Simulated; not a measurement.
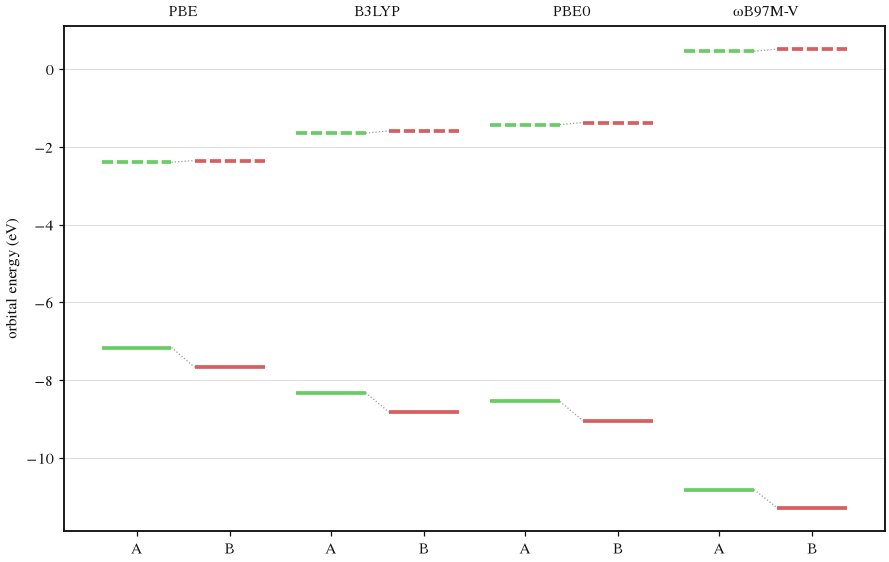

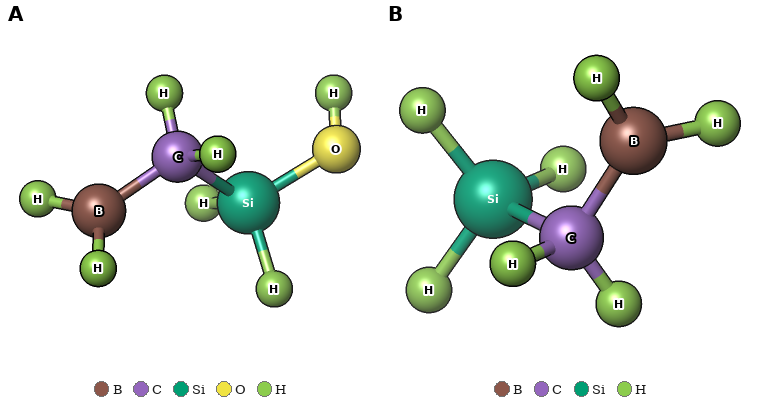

One change: A, CH₇BOSi (SMILES BC[SiH2]O), becomes B, CH₇BSi (SMILES BC[SiH3]). OH on Si is replaced by H. HOMO (solid) and LUMO (dashed) computed in def2-TZVPP at PBE0-D4/def2-TZVP geometries, both minima by their frequencies, gas phase. Empty levels above zero depend strongly on the basis.

What does the change do to HOMO and LUMO?

Answer. PBE: the HOMO falls by 0.51 eV, the LUMO rises by 0.04 eV, and the separation goes from 4.77 to 5.32 eV. B3LYP: the HOMO falls by 0.50 eV, the LUMO rises by 0.06 eV, and the separation goes from 6.68 to 7.24 eV. PBE0: the HOMO falls by 0.50 eV, the LUMO rises by 0.05 eV, and the separation goes from 7.12 to 7.68 eV. ωB97M-V: the HOMO falls by 0.47 eV, the LUMO rises by 0.05 eV, and the separation goes from 11.28 to 11.81 eV.

Do the functionals agree on the effect?

Answer. They agree on the direction for both levels; the HOMO shift lies between −0.51 and −0.47 eV and the LUMO shift between 0.04 and 0.06 eV, while the separations themselves differ by up to 6.5 eV between functionals.

Note: one conformer of each flexible molecule.
